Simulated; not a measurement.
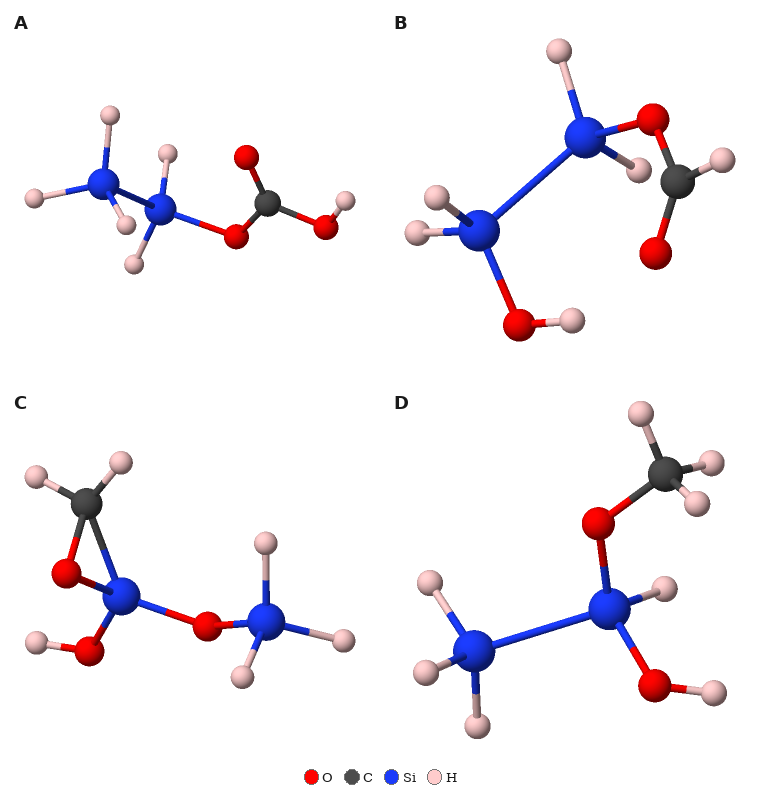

(Drawn from a calculation with the program.)

Match each picture to its SMILES.
(1) CO[Si@@H](O)[SiH3]
(2) O=C(O)O[SiH2][SiH3]
(3) O=CO[SiH2][SiH2]O
(4) O[Si@@]1(O[SiH3])CO1

Answer. A is (2), B is (3), C is (4), D is (1).

Time and hardware: 4 timed runs behind this took 24 to 49 s of wall time each, on 2 threads of AMD EPYC 7R13, plus one NVIDIA H100 GPU for one of the runs. Shared hosts and GPUs; development build.
